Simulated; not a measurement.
## Two runs on CHCl₃W

System: CHCl₃W (W(CH)Cl3).
Method of run 1: RKS PBE0-D4/def2-TZVP.

The geometry comes from this level: PBE-D4/def2-SVP. Text and figures count atoms from 1; the logs count them from 0 in places.

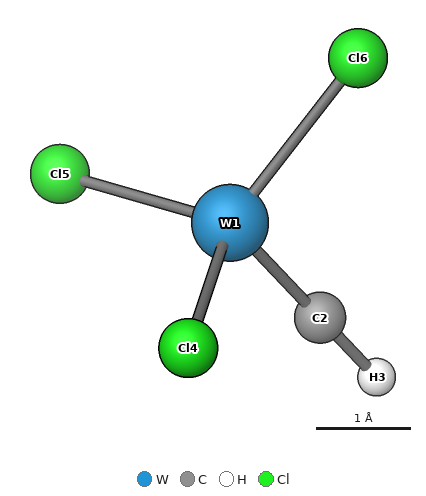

Figure 1. The input geometry (ball-and-stick view, seen at a tilt; atoms are numbered from 1 in the order of the input). Sticks mark near contacts.

### Input, run 1
```yaml
crystal:
  periodic: [false, false, false]
  atoms:
    - {symbol: W, position_ang: [-0.006704, -0.003262, -0.495391]}
    - {symbol: C, position_ang: [0.017132, 0.008234, 1.257345]}
    - {symbol: H, position_ang: [0.032194, 0.015523, 2.357707]}
    - {symbol: Cl, position_ang: [2.201925, -0.001738, -1.070106]}
    - {symbol: Cl, position_ang: [-1.126844, 1.909830, -1.037301]}
    - {symbol: Cl, position_ang: [-1.117703, -1.928578, -1.012264]}
basis:
  gaussian: {orbitals: def2-TZVP, initial_orbitals: start.molden}
hamiltonian: {xc: pbe0, dispersion: d4}
scf: {omitted_lower_state_checks: [starts]}
output: {orbitals: {seedname: orbitals}}
```

Launched with:
```bash
dft run in.yaml --threads 4 --pin off --events-out ev --progress --plain --max-ram 3916MiB
```

Hardware: 4 threads of Arm Neoverse V2, 23 GiB of memory available, shared host.

### Output (run 1)
```
Functional definition: PBE0
  parameter a = 0.25
  parameter kappa = 0.804
  parameter beta = 0.06672455060314922
  exchange = (1 - a)*pbe_x(kappa = kappa, mu = beta*pi^2/3) + a*exact_x
  correlation = pbe_c(beta = beta)
these checks for a lower state are left out or cut short: starts
1428 factors; their error is unknown
mean field evaluation 1: about -40435.1704 eV, gradient 1.8e2 eV
mean field evaluation 2: about -40437.9935 eV, gradient 4.0e0 eV
mean field evaluation 4: about -40438.1533 eV, gradient 2.4e-1 eV
mean field evaluation 8: about -40438.1534 eV, gradient 2.1e-5 eV
mean field -40438.15339236 eV, -1486.0747272044 hartree, gradient 2.1e-5 eV, S^2 0.000000; 0 other end points of the search recorded, 0 dependent functions left out
reference -40438.15342276 eV, -1486.0747283215 hartree; 36, 36 occupied and 152, 152 virtual orbitals, 1428 factors
Total energy: -40438.36849703 eV, -1486.0826321553 hartree
Checks for a lower state left out: starts
```

The input of run 2 differs as follows (lines with − go, lines with + come):
```diff
-hamiltonian: {xc: pbe0, dispersion: d4}
+hamiltonian: {xc: {name: revPBE}, dispersion: d4}
```

How does run 2 compare with run 1?

The total energies belong to different models, so their difference says nothing on which is more stable or more accurate. The HOMO goes from −7.77 to −6.47 eV. The LUMO goes from −3.08 to −3.77 eV. On the same kind of shared host run 2 took about 0.62 times as long.

### Output (run 2)
```
Functional definition: revPBE
  parameter kappa = 1.245
  parameter beta = 0.06672455060314922
  exchange = pbe_x(kappa = kappa, mu = beta*pi^2/3)
  correlation = pbe_c(beta = beta)
these checks for a lower state are left out or cut short: starts
1316 factors; their error is unknown
mean field evaluation 1: about -40447.1534 eV, gradient 1.3e1 eV
mean field evaluation 2: about -40447.2714 eV, gradient 1.8e-1 eV
mean field evaluation 4: about -40447.2554 eV, gradient 4.5e-4 eV
mean field -40447.25544568 eV, -1486.4092214944 hartree, gradient 1.7e-5 eV, S^2 0.000000; 0 other end points of the search recorded, 0 dependent functions left out
reference -40447.25549633 eV, -1486.4092233555 hartree; 36, 36 occupied and 152, 152 virtual orbitals, 1316 factors
Total energy: -40447.78814980 eV, -1486.4287980096 hartree
Checks for a lower state left out: starts
```

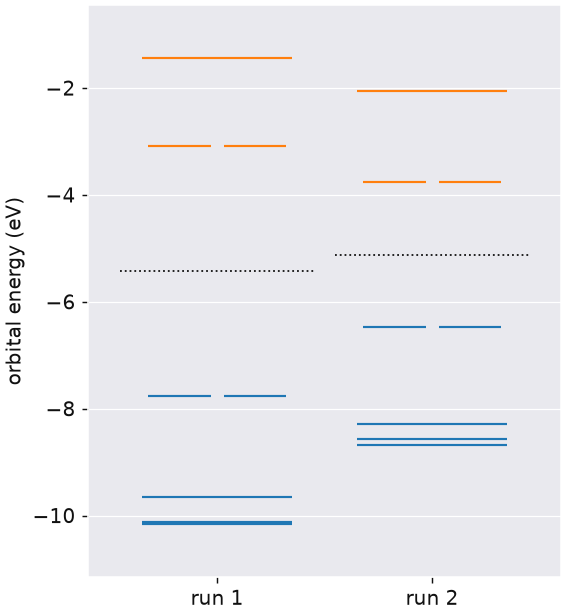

Figure 2. The five highest filled and three lowest empty orbital energies of the two runs; the dotted lines part filled from empty levels. The HOMO–LUMO gap is 4.69 eV in run 1 and 2.71 eV in run 2.

### The two runs side by side

| quantity | run 1 | run 2 |
| --- | --- | --- |
| outcome | converged | converged |
| total energy (hartree) | −1486.082632 | −1486.428798 |
| HOMO (eV) | −7.77 | −6.47 |
| LUMO (eV) | −3.08 | −3.77 |
| basis functions | 188 | 188 |
| wall time (shared host) | 3.3 s | 2 s |
